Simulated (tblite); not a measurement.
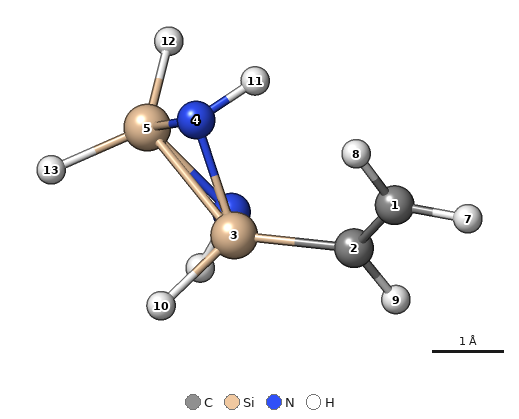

The starting structure (ball-and-stick view, seen at a tilt; atoms are numbered from 1 in the order of the input).

## Geometry relaxation, with input and output: C2H8N2Si2

C2H8N2Si2, computed with GFN2-xTB geometry optimisation, gas phase (tblite 0.8.0).

Input file
```
{"job": {"xc": "GFN2-xTB", "basis": "xTB", "kind": "relax"}, "charge": 0, "multiplicity": 1}
C      2.333900     0.882100    -0.567500
C      1.690900    -0.177000    -0.064000
Si     0.180700    -0.196100     0.914900
N     -0.928800     0.995200     0.364500
Si    -2.197700    -0.142100     0.504800
N     -0.964600    -1.289900     0.275800
H      3.241000     0.767800    -1.143500
H      1.959700     1.903300    -0.432200
H      2.120900    -1.170700    -0.221700
H      0.244000    -0.302800     2.383400
H     -0.753300     1.065500    -0.622700
H     -3.080200    -0.078500    -0.677900
H     -2.754400    -0.232000     1.872000
H     -1.092900    -2.025300     0.956300
```

The first line tells a small driver script what to run in tblite; the rest is the geometry in Å.

Run on 1 CPU thread, shared host.

Command:
```bash
OMP_NUM_THREADS=1 python <driver script> task.json out
```

The program's output
```
step      E/eV     max force
  0    -479.62511    3.814
  1    -479.96479    2.553
  2    -480.07623    1.200
  3    -480.19991    1.371
  4    -480.32277    1.061
  5    -480.39444    0.964
  6    -480.49346    0.720
  7    -480.59078    0.663
  8    -480.67063    0.639
  9    -480.71928    0.539
 10    -480.74778    0.576
 11    -480.76753    0.559
 12    -480.78143    0.570
 13    -480.79453    0.328
 14    -480.80928    0.300
 15    -480.82713    0.475
 16    -480.85182    0.538
 17    -480.87370    0.435
 18    -480.88145    0.732
 19    -480.89902    0.342
 20    -480.90669    0.291
 21    -480.93256    0.384
 22    -480.93972    0.335
 23    -480.94785    0.237
 24    -480.95138    0.170
 25    -480.95572    0.149
 26    -480.95907    0.144
 27    -480.96206    0.160
 28    -480.96485    0.182
 29    -480.96871    0.255
 30    -480.97423    0.352
 31    -480.98047    0.365
 32    -480.98532    0.154
 33    -480.98824    0.297
 34    -480.99055    0.253
 35    -480.99239    0.140
 36    -480.99511    0.094
 37    -480.99655    0.130
 38    -480.99907    0.167
 39    -481.00048    0.108
 40    -481.00155    0.111
 41    -481.00261    0.128
 42    -481.00406    0.114
 43    -481.00546    0.120
 44    -481.00661    0.085
 45    -481.00763    0.073
 46    -481.00887    0.126
 47    -481.01049    0.136
 48    -481.01239    0.144
 49    -481.01395    0.097
 50    -481.01521    0.102
 51    -481.01652    0.099
 52    -481.01789    0.081
 53    -481.01907    0.061
 54    -481.01989    0.071
 55    -481.02045    0.080
 56    -481.02078    0.065
 57    -481.02095    0.044
 58    -481.02107    0.033
 59    -481.02119    0.032
 60    -481.02132    0.032
 61    -481.02142    0.023
 62    -481.02147    0.019
 63    -481.02151    0.020
 64    -481.02155    0.024
 65    -481.02162    0.028
 66    -481.02170    0.024
 67    -481.02179    0.028
 68    -481.02186    0.020
 69    -481.02192    0.016
 70    -481.02195    0.014
 71    -481.02198    0.017
 72    -481.02201    0.014
 73    -481.02204    0.017
 74    -481.02206    0.014
 75    -481.02209    0.020
 76    -481.02214    0.024
 77    -481.02219    0.018
 78    -481.02222    0.013
 79    -481.02223    0.011
 80    -481.02223    0.010
 81    -481.02224    0.008
 82    -481.02225    0.011
 83    -481.02226    0.012
 84    -481.02227    0.018
 85    -481.02230    0.024
 86    -481.02234    0.025
 87    -481.02237    0.018
 88    -481.02239    0.010
 89    -481.02240    0.006
 90    -481.02240    0.006
 91    -481.02241    0.010
 92    -481.02242    0.013
 93    -481.02244    0.018
 94    -481.02246    0.015
 95    -481.02248    0.012
 96    -481.02249    0.010
 97    -481.02251    0.013
 98    -481.02252    0.017
 99    -481.02254    0.012
100    -481.02255    0.006
101    -481.02256    0.007
102    -481.02257    0.012
103    -481.02258    0.017
104    -481.02260    0.015
105    -481.02261    0.008
106    -481.02262    0.005
107    -481.02262    0.005
108    -481.02263    0.005
109    -481.02263    0.007
110    -481.02263    0.007
111    -481.02264    0.006
112    -481.02264    0.006
113    -481.02265    0.007
114    -481.02266    0.010
115    -481.02267    0.011
116    -481.02268    0.012
117    -481.02269    0.011
118    -481.02270    0.009
119    -481.02271    0.010
120    -481.02272    0.012
121    -481.02273    0.013
122    -481.02274    0.010
123    -481.02276    0.011
124    -481.02278    0.011
125    -481.02281    0.017
126    -481.02285    0.024
127    -481.02290    0.024
128    -481.02297    0.027
129    -481.02306    0.033
130    -481.02315    0.048
131    -481.02333    0.045
132    -481.02360    0.048
133    -481.02389    0.105
134    -481.02414    0.120
135    -481.02463    0.097
136    -481.02499    0.173
137    -481.02581    0.062
138    -481.02647    0.106
139    -481.02766    0.217
140    -481.02854    0.079
141    -481.02921    0.049
142    -481.02911    0.197
143    -481.03039    0.058
144    -481.03092    0.058
145    -481.03269    0.126
146    -481.03341    0.080
147    -481.03459    0.076
148    -481.03613    0.119
149    -481.03752    0.129
150    -481.03910    0.160
151    -481.04104    0.115
152    -481.04294    0.094
153    -481.03764    0.470
154    -481.04391    0.213
155    -481.04458    0.252
156    -481.04595    0.070
157    -481.04656    0.078
158    -481.04759    0.141
159    -481.04895    0.122
160    -481.05028    0.075
161    -481.05107    0.125
162    -481.05213    0.087
163    -481.05302    0.079
164    -481.05387    0.110
165    -481.05438    0.161
166    -481.05523    0.068
167    -481.05583    0.087
168    -481.05650    0.112
169    -481.05752    0.116
170    -481.05845    0.137
171    -481.05958    0.096
172    -481.06042    0.094
173    -481.06145    0.099
174    -481.06299    0.155
175    -481.06351    0.184
176    -481.06492    0.085
177    -481.06579    0.053
178    -481.06634    0.055
179    -481.06663    0.050
180    -481.06705    0.051
181    -481.06735    0.040
182    -481.06755    0.055
183    -481.06773    0.043
184    -481.06788    0.042
185    -481.06799    0.034
186    -481.06810    0.026
187    -481.06820    0.024
188    -481.06828    0.020
189    -481.06834    0.022
190    -481.06838    0.020
191    -481.06843    0.020
192    -481.06847    0.016
193    -481.06848    0.016
194    -481.06849    0.009
195    -481.06850    0.012
196    -481.06850    0.009
197    -481.06851    0.007
198    -481.06852    0.007
199    -481.06852    0.005
200    -481.06853    0.006
201    -481.06853    0.005
202    -481.06853    0.004
203    -481.06854    0.004
204    -481.06854    0.006
205    -481.06855    0.006
206    -481.06855    0.006
207    -481.06856    0.004
208    -481.06856    0.003
```

Trajectory as extended XYZ (Å, eV, eV/Å), 12 frames, from step=0 to step=208
```
14
Properties=species:S:1:pos:R:3:forces:R:3 step=0 energy=-479.62511
C     2.3339    0.8821   -0.5675   -0.5430  -0.2720   0.3310
C     1.6909   -0.1770   -0.0640    2.2060   0.1110  -1.0350
Si    0.1807   -0.1961    0.9149    1.0700   0.4550   1.4860
N    -0.9288    0.9952    0.3645    0.0390   3.0550   0.0390
Si   -2.1977   -0.1421    0.5048   -3.2120   0.3970  -0.4150
N    -0.9646   -1.2899    0.2758   -0.1750  -3.6800   0.9870
H     3.2410    0.7678   -1.1435   -0.0580   0.0980   0.0240
H     1.9597    1.9033   -0.4322    0.1770  -0.5970  -0.0410
H     2.1209   -1.1707   -0.2217    0.0530   0.3730  -0.0910
H     0.2440   -0.3028    2.3834    0.1520   0.2260  -0.2130
H    -0.7533    1.0655   -0.6227    0.0640   0.7670  -0.2890
H    -3.0802   -0.0785   -0.6779    0.1140  -0.1110   0.4900
H    -2.7544   -0.2320    1.8720    0.0400   0.2430  -0.4760
H    -1.0929   -2.0253    0.9563    0.0730  -1.0640  -0.7980
14
Properties=species:S:1:pos:R:3:forces:R:3 step=18 energy=-480.88145
C     2.3703    0.7998   -0.5839    0.1280  -0.0220   0.1150
C     1.8304   -0.3166   -0.1204   -0.0520   0.0710  -0.3140
Si    0.2317   -0.2697    0.8569    0.1250   0.2540  -0.1880
N    -0.9711    0.8579    0.2871    0.0800   0.7060  -0.1780
Si   -2.3256   -0.2073    0.4640    0.0260   0.0020  -0.1270
N    -1.0617   -1.4127    0.6251   -0.0060   0.0040   0.1930
H     3.3110    0.8172   -1.1151   -0.0200  -0.0100  -0.0410
H     1.9164    1.7633   -0.4129   -0.0260  -0.0580  -0.0310
H     2.3455   -1.2454   -0.3246   -0.0750  -0.0530   0.0860
H     0.6141    0.0679    2.2334   -0.1060  -0.1500   0.1640
H    -0.8889    1.8043   -0.0789   -0.1070  -0.5900   0.3770
H    -3.1388   -0.3834   -0.7259   -0.0440  -0.0790  -0.1110
H    -3.1471    0.1269    1.6403    0.1780  -0.1630  -0.0780
H    -1.0867   -2.4026    0.7971   -0.1010   0.0890   0.1330
14
Properties=species:S:1:pos:R:3:forces:R:3 step=37 energy=-480.99655
C     2.4133    0.7890   -0.6389    0.0220   0.0030   0.0100
C     1.7802   -0.2790   -0.1832   -0.0120  -0.0020  -0.0430
Si    0.2343   -0.1820    0.8696   -0.0220  -0.0450   0.1200
N    -0.9994    0.9114    0.3172   -0.0170   0.0980   0.0380
Si   -2.3121   -0.2298    0.3875    0.0190  -0.0060  -0.0120
N    -1.0290   -1.3742    0.6616    0.0380   0.0970   0.0190
H     3.3506    0.7260   -1.1732   -0.0490   0.0240  -0.0570
H     2.0172    1.7825   -0.4924    0.0550  -0.0510   0.0150
H     2.2132   -1.2526   -0.3692    0.0140  -0.0150   0.0280
H     0.6165   -0.0405    2.2880   -0.0330   0.0470  -0.0710
H    -0.9900    1.9077    0.1927   -0.0240  -0.0790   0.0170
H    -3.0070   -0.4450   -0.8738    0.0000   0.0090  -0.0310
H    -3.2081   -0.0110    1.5234    0.0030  -0.0100  -0.0160
H    -1.0803   -2.3029    1.0328    0.0050  -0.0700  -0.0190
14
Properties=species:S:1:pos:R:3:forces:R:3 step=56 energy=-481.02078
C     2.4041    0.7384   -0.6777    0.0040   0.0160  -0.0100
C     1.7346   -0.2809   -0.1664    0.0130  -0.0020  -0.0010
Si    0.2460   -0.1095    0.9638   -0.0060  -0.0140  -0.0030
N    -1.0213    0.9568    0.4246   -0.0490  -0.0380   0.0180
Si   -2.2782   -0.2438    0.3520   -0.0090  -0.0200  -0.0020
N    -0.9785   -1.3305    0.7387    0.0000   0.0150   0.0100
H     3.2636    0.6107   -1.3200   -0.0030   0.0050   0.0040
H     2.1147    1.7579   -0.4805    0.0050  -0.0030   0.0020
H     2.0737   -1.2821   -0.4004   -0.0110  -0.0140   0.0080
H     0.6244    0.1063    2.3646    0.0200  -0.0040   0.0040
H    -1.0673    1.9554    0.3673    0.0160   0.0310  -0.0140
H    -2.8369   -0.4462   -0.9799   -0.0020   0.0110  -0.0180
H    -3.2928   -0.1250    1.3975    0.0040   0.0130   0.0020
H    -0.9868   -2.3081    0.9587    0.0180   0.0040  -0.0010
14
Properties=species:S:1:pos:R:3:forces:R:3 step=75 energy=-481.02209
C     2.4030    0.7370   -0.6798    0.0060  -0.0050   0.0000
C     1.7275   -0.2784   -0.1685   -0.0050   0.0070   0.0010
Si    0.2455   -0.1021    0.9709   -0.0080  -0.0060  -0.0040
N    -1.0362    0.9606    0.4612    0.0050  -0.0070   0.0090
Si   -2.2810   -0.2498    0.3517    0.0060   0.0050   0.0010
N    -0.9774   -1.3258    0.7527   -0.0110  -0.0170   0.0010
H     3.2609    0.6043   -1.3225    0.0090   0.0000  -0.0110
H     2.1235    1.7588   -0.4804   -0.0060  -0.0010   0.0070
H     2.0564   -1.2833   -0.4030    0.0010   0.0070  -0.0030
H     0.6479    0.1008    2.3671   -0.0030   0.0070   0.0030
H    -1.0709    1.9555    0.3492    0.0070   0.0080  -0.0040
H    -2.8198   -0.4388   -0.9915    0.0000  -0.0030  -0.0030
H    -3.3086   -0.1314    1.3839   -0.0020  -0.0030   0.0010
H    -0.9713   -2.3081    0.9515    0.0000   0.0090   0.0020
14
Properties=species:S:1:pos:R:3:forces:R:3 step=94 energy=-481.02246
C     2.4001    0.7410   -0.6768   -0.0020  -0.0040  -0.0010
C     1.7241   -0.2780   -0.1728   -0.0070   0.0030  -0.0070
Si    0.2473   -0.1083    0.9752    0.0000   0.0130  -0.0080
N    -1.0360    0.9613    0.4830   -0.0020  -0.0030  -0.0040
Si   -2.2776   -0.2494    0.3496    0.0000   0.0040   0.0030
N    -0.9765   -1.3298    0.7501    0.0000  -0.0090   0.0020
H     3.2516    0.6139   -1.3297   -0.0010  -0.0020   0.0020
H     2.1261    1.7611   -0.4610    0.0000  -0.0030   0.0060
H     2.0452   -1.2812   -0.4246    0.0030   0.0060   0.0000
H     0.6511    0.0975    2.3698    0.0050   0.0010   0.0110
H    -1.0552    1.9502    0.3221    0.0040  -0.0070   0.0010
H    -2.8074   -0.4364   -0.9977    0.0040  -0.0030  -0.0030
H    -3.3136   -0.1374    1.3738    0.0000   0.0020   0.0030
H    -0.9800   -2.3049    0.9813   -0.0040   0.0010  -0.0030
14
Properties=species:S:1:pos:R:3:forces:R:3 step=113 energy=-481.02265
C     2.3973    0.7441   -0.6718    0.0010  -0.0020   0.0000
C     1.7159   -0.2780   -0.1818    0.0050  -0.0010   0.0030
Si    0.2488   -0.1107    0.9788    0.0010   0.0060  -0.0030
N    -1.0335    0.9589    0.4845    0.0040   0.0040   0.0000
Si   -2.2748   -0.2510    0.3479   -0.0030  -0.0040   0.0010
N    -0.9786   -1.3307    0.7664   -0.0050   0.0000  -0.0050
H     3.2432    0.6219   -1.3329   -0.0010   0.0000   0.0010
H     2.1335    1.7622   -0.4345    0.0020  -0.0040   0.0010
H     2.0274   -1.2793   -0.4525    0.0000   0.0030  -0.0050
H     0.6611    0.0990    2.3703    0.0010   0.0020   0.0040
H    -1.0474    1.9457    0.3116   -0.0020  -0.0030  -0.0010
H    -2.7909   -0.4488   -1.0035   -0.0010  -0.0010   0.0020
H    -3.3184   -0.1282    1.3627   -0.0030  -0.0010   0.0020
H    -0.9844   -2.3058    0.9972    0.0020  -0.0010   0.0000
14
Properties=species:S:1:pos:R:3:forces:R:3 step=132 energy=-481.02360
C     2.4395    0.7450   -0.6347   -0.0080  -0.0170   0.0190
C     1.6960   -0.2662   -0.2160    0.0010   0.0120  -0.0110
Si    0.2430   -0.0931    0.9648    0.0090   0.0130  -0.0450
N    -1.0558    0.9543    0.4613    0.0390  -0.0020   0.0100
Si   -2.2858   -0.2708    0.3599    0.0150  -0.0130   0.0080
N    -0.9748   -1.3285    0.7897   -0.0330  -0.0120  -0.0090
H     3.2575    0.6242   -1.3304    0.0090  -0.0160   0.0250
H     2.2619    1.7541   -0.2987   -0.0230  -0.0030  -0.0090
H     1.9313   -1.2593   -0.5801   -0.0210   0.0210  -0.0110
H     0.6612    0.1384    2.3490    0.0140   0.0210   0.0250
H    -1.0777    1.9341    0.2515    0.0000  -0.0130   0.0060
H    -2.8068   -0.5111   -0.9824   -0.0120   0.0010  -0.0030
H    -3.3234   -0.1199    1.3780    0.0070  -0.0160  -0.0070
H    -0.9670   -2.3018    1.0303    0.0030   0.0260   0.0030
14
Properties=species:S:1:pos:R:3:forces:R:3 step=151 energy=-481.04104
C     2.6226    0.6591   -0.4655    0.0650   0.0390  -0.0300
C     1.6088   -0.1848   -0.3773   -0.0130   0.0230   0.0160
Si    0.2044    0.0267    0.8499    0.0220  -0.1110  -0.0220
N    -1.1817    0.9446    0.3469   -0.0650  -0.0160  -0.0240
Si   -2.3328   -0.3600    0.4170   -0.0020   0.0650   0.0390
N    -0.9310   -1.3030    0.8062    0.0830   0.0140   0.0420
H     3.4210    0.5403   -1.1814    0.0460  -0.0280  -0.0490
H     2.7116    1.5258    0.1725   -0.0710  -0.0740   0.0160
H     1.5806   -1.0358   -1.0497   -0.0020   0.0790   0.0350
H     0.6770    0.4323    2.1754   -0.0100  -0.0260   0.0220
H    -1.2886    1.9059    0.0888   -0.0030   0.0430  -0.0100
H    -2.9557   -0.6860   -0.8567   -0.0080  -0.0430  -0.0890
H    -3.2966   -0.2125    1.5020   -0.0260  -0.0020   0.0470
H    -0.8402   -2.2532    1.1141   -0.0160   0.0360   0.0080
14
Properties=species:S:1:pos:R:3:forces:R:3 step=170 energy=-481.05845
C     2.7275    0.5492   -0.3794   -0.0640  -0.0150   0.0180
C     1.5522   -0.0500   -0.4976    0.1180  -0.0010  -0.0080
Si    0.1779    0.1179    0.7725    0.0020   0.0250  -0.0150
N    -1.2763    0.9453    0.2796   -0.0390   0.0260  -0.0450
Si   -2.3519   -0.4119    0.4461    0.0020   0.0280  -0.0030
N    -0.8891   -1.2589    0.8442    0.0040   0.0110  -0.0050
H     3.5150    0.4452   -1.1123   -0.0160  -0.0010   0.0130
H     2.9608    1.1806    0.4657   -0.0380  -0.0420  -0.0540
H     1.3875   -0.6821   -1.3656   -0.0560   0.0880   0.0890
H     0.6671    0.5861    2.0708    0.0130   0.0030   0.0020
H    -1.4531    1.8982    0.0161    0.0440  -0.0900   0.0020
H    -2.9550   -0.8757   -0.8005    0.0000   0.0210   0.0110
H    -3.3016   -0.2815    1.5482   -0.0070   0.0150  -0.0090
H    -0.7616   -2.1628    1.2542    0.0370  -0.0660   0.0050
14
Properties=species:S:1:pos:R:3:forces:R:3 step=189 energy=-481.06834
C     2.7590    0.4497   -0.3446    0.0040   0.0200   0.0090
C     1.5087    0.0605   -0.5271   -0.0030   0.0070   0.0110
Si    0.1654    0.1928    0.7765   -0.0050   0.0010  -0.0030
N    -1.3167    0.9304    0.2316    0.0020  -0.0020  -0.0030
Si   -2.3395   -0.4561    0.4566    0.0000   0.0000  -0.0040
N    -0.8496   -1.2165    0.9262   -0.0020  -0.0030  -0.0020
H     3.5190    0.3704   -1.1081   -0.0090  -0.0090  -0.0060
H     3.0847    0.8769    0.5908   -0.0050  -0.0120   0.0000
H     1.2306   -0.3583   -1.4867    0.0040  -0.0050  -0.0010
H     0.6491    0.7149    2.0558    0.0030  -0.0010  -0.0090
H    -1.5279    1.8670   -0.0543    0.0000   0.0100  -0.0010
H    -2.9138   -0.9835   -0.7785    0.0040   0.0010   0.0060
H    -3.3117   -0.3097    1.5370    0.0060  -0.0040  -0.0010
H    -0.6581   -2.1390    1.2672    0.0000  -0.0030   0.0030
14
Properties=species:S:1:pos:R:3:forces:R:3 step=208 energy=-481.06856
C     2.7636    0.4336   -0.3362    0.0010   0.0000  -0.0010
C     1.5054    0.0786   -0.5338    0.0010   0.0010   0.0000
Si    0.1612    0.2055    0.7682   -0.0010   0.0020   0.0000
N    -1.3259    0.9292    0.2177    0.0000   0.0000   0.0010
Si   -2.3393   -0.4614    0.4593    0.0010  -0.0010   0.0000
N    -0.8425   -1.2107    0.9259    0.0000   0.0010   0.0010
H     3.5236    0.3530   -1.0995    0.0010   0.0000  -0.0020
H     3.0955    0.8266    0.6115   -0.0010  -0.0010   0.0010
H     1.2233   -0.3103   -1.5047    0.0000  -0.0010   0.0000
H     0.6460    0.7373    2.0428   -0.0030   0.0000   0.0010
H    -1.5462    1.8672   -0.0577    0.0000  -0.0010   0.0000
H    -2.9168   -0.9998   -0.7688    0.0010   0.0000  -0.0010
H    -3.3048   -0.3193    1.5460    0.0010   0.0010   0.0010
H    -0.6438   -2.1300    1.2715   -0.0010   0.0000  -0.0010
```

Key numbers

| quantity | value |
| --- | --- |
| outcome | converged |
| total energy | −481.0686 eV |
| wall time | 0.99 s |
| peak memory | 0.18 GiB |

Hardware: one thread of Intel Xeon 6975P-C. The machine was shared with other jobs.
